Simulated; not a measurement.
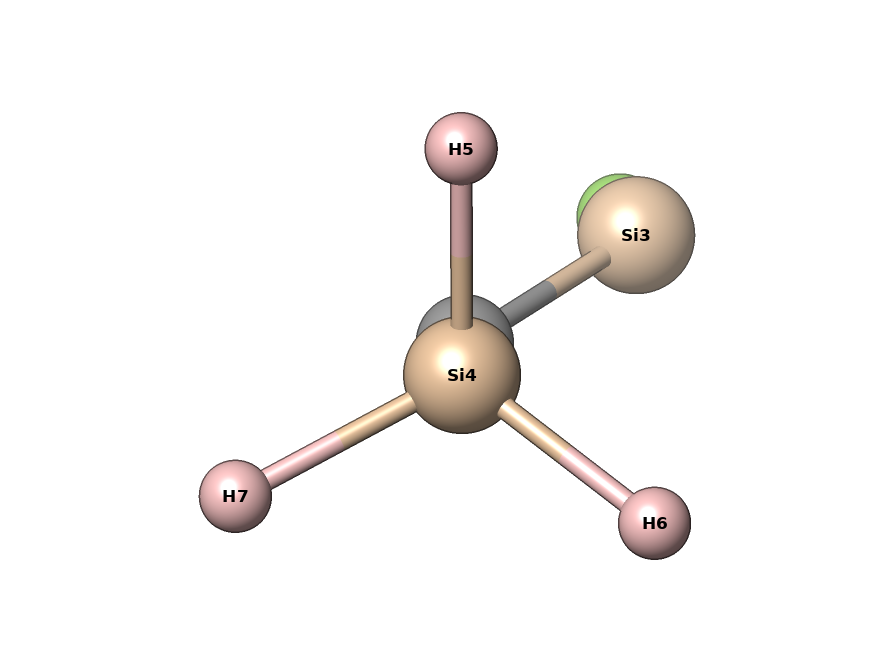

C2 lies behind Si4. The molecule seen nearly along the Si4–C2 bond, Si4 in front. Distant atoms are faded towards the background colour. The computed structure is the end point of a PBE0-D4/def2-TZVP optimisation. No frequency run is at hand to confirm it as a minimum.

**What is the torsion angle H5–Si4–C2–Si3? The sign is positive where the front bond must turn clockwise to cover the back bond.**

63°, synclinal (gauche).

The PBE0-D4/def2-TZVP run behind this (7 atoms in its input) took 9.5 s (wall time) on 2 threads of AMD EPYC 9R45. The host was shared with other jobs. The program was a development build.
